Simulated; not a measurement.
A series of calculations on BSiH7O

Part 1: Relaxation

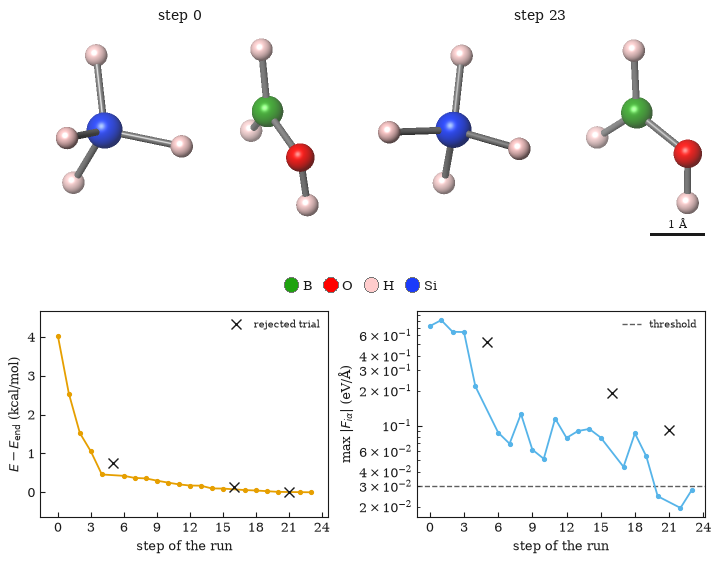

First and last geometry of a relaxation of BSiH7O, with the history of the run. Style: ball-and-stick. Shown at a tilt.

The run was meant to prepare an end point of a later path (reaction) calculation, from a guessed geometry; whether the relaxed structure still is that end point isn't judged here.

The calculation used RKS PBE-D4/def2-SVP.

Input file:
```yaml
crystal:
  periodic: [false, false, false]
  atoms:
    - { symbol: B, position_ang: [-0.033889, -0.3458, 0.184335] }
    - { symbol: O, position_ang: [-0.099161, -0.97232, 1.41677] }
    - { symbol: H, position_ang: [-1.020999, -1.118653, 1.70047] }
    - { symbol: H, position_ang: [1.080741, -0.215086, -0.28539] }
    - { symbol: H, position_ang: [-1.043621, -0.043902, -0.434932] }
    - { symbol: Si, position_ang: [0.145723, 2.689126, 1.01482] }
    - { symbol: H, position_ang: [0.889495, 3.388072, 2.117502] }
    - { symbol: H, position_ang: [0.874723, 2.869878, -0.285159] }
    - { symbol: H, position_ang: [-1.242119, 3.257185, 0.9071] }
    - { symbol: H, position_ang: [0.061407, 1.246201, 1.337182] }
basis:
  gaussian: { orbitals: def2-SVP }
hamiltonian:
  xc: pbe
  dispersion: d4
relax:
  f_tol: 0.03
  max_steps: 50
output:
  orbitals: {}
```

Run as
```bash
dft run input.yaml --threads 1 --pin off --max-ram 2048MiB --backend cpu --events-out ev --progress --plain --runs-dir out
```

### Read the history and describe the run.

It converged. After 20 accepted moves (23 points after the start) the energy has fallen by 4.03 kcal/mol. Largest force component: 0.72 eV/Å at the start, 0.028 eV/Å at the end. The line search rejected the trial steps at points 5, 16, 21 of the run, counted from 0. The forces were under the threshold at step 20 (counted from 0), but the run went on from there. The atom that moves furthest after the best rigid fit is H10 (0.83 Å). Largest moves by element: H 0.83 Å, O 0.63 Å, Si 0.24 Å, B 0.18 Å. Among the contacts that change: B1–O2 1.384 → 1.357 Å, Si6–H10 1.481 → 1.506 Å.

Part 2: Relaxation

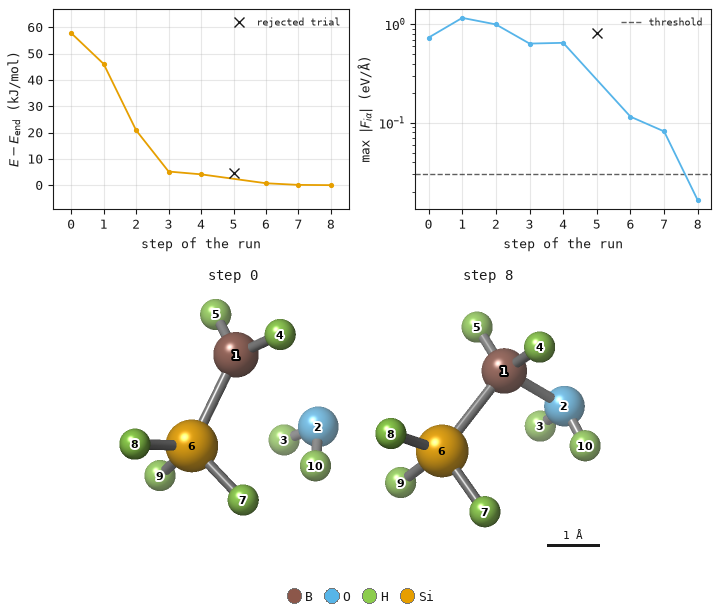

First and last geometry of a relaxation of BSiH$_{7}$O, with the history of the run. The picture is a ball-and-stick view, seen from a free direction.

The run was meant to prepare an end point of a later path (reaction) calculation, from a guessed geometry; whether the relaxed structure still is that end point isn't judged here.

All numbers below come from an electronic-structure code, RKS PBE-D4/def2-SVP.

Input file:
```yaml
crystal:
  periodic: [false, false, false]
  atoms:
    - { symbol: B, position_ang: [0.154729, 0.405936, -0.336217] }
    - { symbol: O, position_ang: [-0.362089, -0.305867, 2.101705] }
    - { symbol: H, position_ang: [-1.24736, 0.104718, 2.167872] }
    - { symbol: H, position_ang: [1.205746, -0.198102, -0.436814] }
    - { symbol: H, position_ang: [-0.830214, -0.081048, -0.858281] }
    - { symbol: Si, position_ang: [0.112368, 2.205175, 0.465886] }
    - { symbol: H, position_ang: [1.059078, 2.320808, 1.645193] }
    - { symbol: H, position_ang: [0.529293, 3.286047, -0.507229] }
    - { symbol: H, position_ang: [-1.244518, 2.60333, 0.99788] }
    - { symbol: H, position_ang: [0.235268, 0.413702, 2.432704] }
basis:
  gaussian: { orbitals: def2-SVP }
hamiltonian:
  xc: pbe
  dispersion: d4
relax:
  f_tol: 0.03
  max_steps: 50
output:
  orbitals: {}
```

Run as
```bash
dft run input.yaml --threads 1 --pin off --max-ram 2048MiB --backend cpu --events-out ev --progress --plain --runs-dir out
```

> Did the run converge, and what did it change?

It converged. After 7 accepted moves (8 points after the start) the energy has fallen by 57.8 kJ/mol. Largest force component: 0.73 eV/Å at the start, 0.016 eV/Å at the end. The line search rejected the trial step at point 5 of the run, counted from 0. B1 moves most after the best rigid fit: 0.50 Å. By element the largest moves are B 0.50 Å, H 0.48 Å, O 0.47 Å, Si 0.13 Å. Some distances before and after: B1–O2 2.592 → 1.691 Å, B1–Si6 1.970 → 2.034 Å, O2–H10 0.992 → 0.981 Å, Si6–H9 1.511 → 1.519 Å. New bonds form, among them: B1–O2 (2.59 → 1.69 Å). Bond angles that change, for instance: H4–B1–Si6 120.4° → 114.0°, H5–B1–Si6 121.5° → 115.7°, H4–B1–H5 117.7° → 114.2°. Cost: 11 s on 1 thread of Intel(R) Xeon(R) 6975P-C (Granite Rapids), on a shared host, peak memory 0.15 GiB.

Limits of the set-up: the start holds two separate molecules, 2.2 Å apart at their closest, whose relative position is a soft coordinate.

Part 3: Path

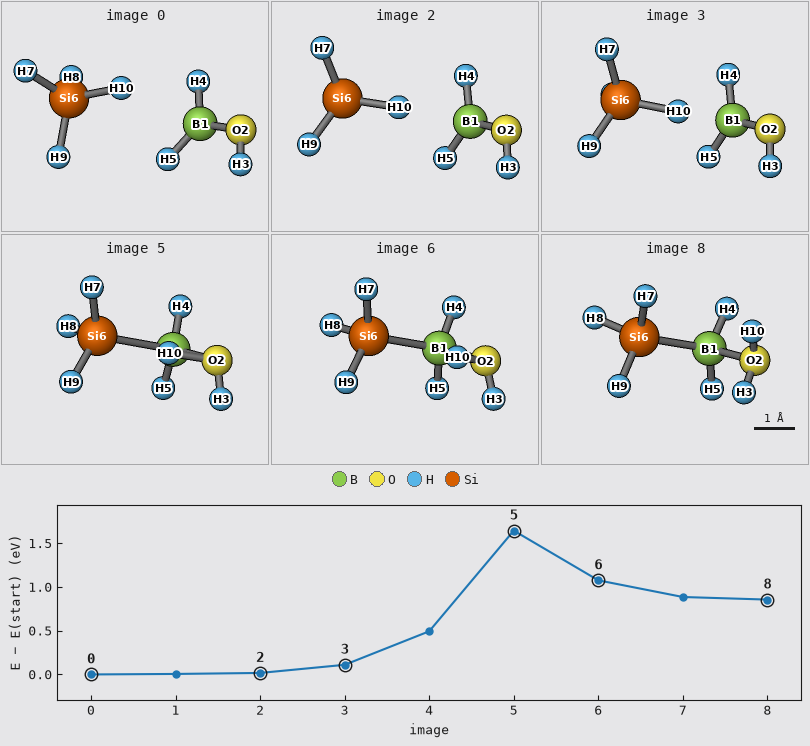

NEB run on BSiH$_{7}$O, made up at the start of BH$_{3}$O and SiH4. Images are numbered from 0 (start) to 8 (end). Style: ball-and-stick. Shown from a free direction.

These are results of RKS PBE-D4/def2-SVP, not measurements. Run with 7 movable images; climbing image; force threshold 0.05 eV/Å; iteration limit 60; starting path through a guess of the saddle point.

Question: Describe the mechanism and the energy profile.

Answer: Breaking: Si6–H10 (1.51 → 1.90 at the top → 2.98 Å). Forming: B1–Si6 (3.56 → 2.17 at the top → 2.03 Å), O2–H10 (3.34 → 1.26 at the top → 0.98 Å). The energy climbs by 1.65 eV to image 5 and then falls by 0.79 eV, so the end point sits at +0.86 eV. The band converged in 19 iterations, with a climbing image at the top. At the top, the vibrational analysis gives one imaginary mode (1145i cm⁻¹), as a transition state must have.

Limits of the set-up: the start holds two separate molecules, 2.9 Å apart at their closest, whose relative position is a soft coordinate.
